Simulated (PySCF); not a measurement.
C₃H₁₁NO₂Si, SMILES CO[Si@H](O)N(C)C, geometry in Å:

```xyz
18

C      2.7669    -0.9439    -0.3059
O      1.3896    -0.7746    -0.1703
Si     0.5213     0.4203    -0.8541
O      1.0345     1.9218    -0.4856
N     -1.0333     0.1419    -0.1894
C     -2.0609     1.1313    -0.3891
C     -1.5748    -1.1844    -0.0199
H      3.1087    -1.6009     0.4950
H      2.9996    -1.4024    -1.2701
H      3.2918     0.0119    -0.2404
H      0.6822     0.4655    -2.3063
H      1.0121     2.2241     0.4196
H     -2.7308     1.1529     0.4753
H     -1.6042     2.1090    -0.5106
H     -2.6630     0.9188    -1.2811
H     -2.2257    -1.2057     0.8587
H     -0.7586    -1.8840     0.1242
H     -2.1640    -1.4951    -0.8912
```

Vertical TDDFT excitations, PBE0/def2-SVPD in PySCF, at a GFN2-xTB geometry (no frequency check), gas phase.

### Predict the low-lying singlet excitations and the spectrum.

The lowest singlet lies at 5.84 eV (212 nm, f = 0.007); the brightest of the first 6 is S2 at 6.21 eV (200 nm), f = 0.044, mainly HOMO → LUMO+1 (91 %). No singlet lies below 3.1 eV (beyond 400 nm), so at this level no vertical transition falls in the visible.


| state | E (eV) | λ (nm) | f | main character |
| --- | --- | --- | --- | --- |
| S1 | 5.84 | 212 | 0.007 | HOMO → LUMO (90 %) |
| S2 | 6.21 | 200 | 0.044 | HOMO → LUMO+1 (91 %) |
| S3 | 6.48 | 191 | 0.016 | HOMO → LUMO+2 (82 %) |
| S4 | 7.03 | 176 | 0.022 | HOMO → LUMO+3 (81 %) |
| S5 | 7.14 | 174 | 0.029 | HOMO → LUMO+4 (92 %) |
| S6 | 7.49 | 166 | 0.012 | HOMO → LUMO+5 (63 %) |

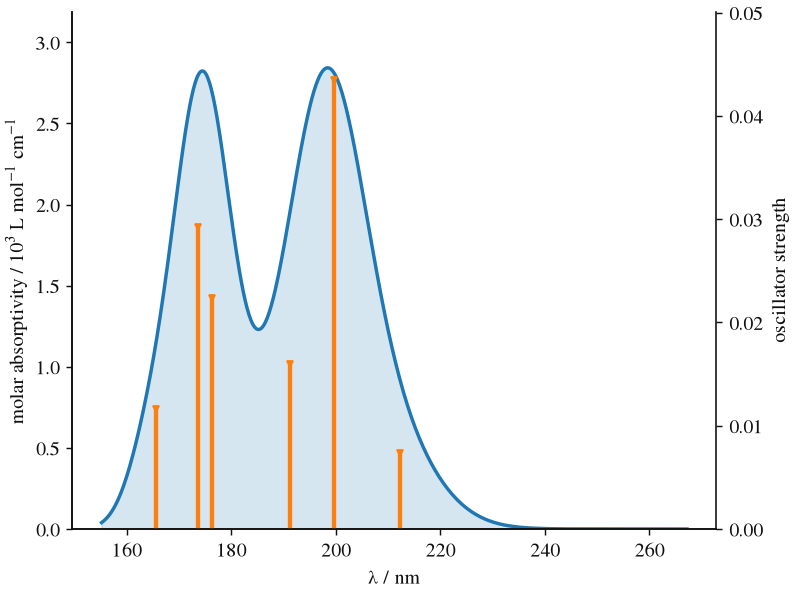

Only the first 6 singlet excitations are included; each is broadened by a Gaussian of 1/e half-width 0.30 eV. Sticks give oscillator strengths (right axis).

Caveats: states above the negative HOMO energy depend on the basis; the tight-binding geometry is rougher than a DFT one and adds to the error; one conformer of a flexible molecule; core orbitals are frozen in the response.

The TDDFT PBE0/def2-SVPD run behind this (18 atoms in its input) took 41 s (wall time) on one thread of Intel Xeon Platinum 8488C, with a peak memory of 0.92 GiB. The host was shared, so the time is rough.
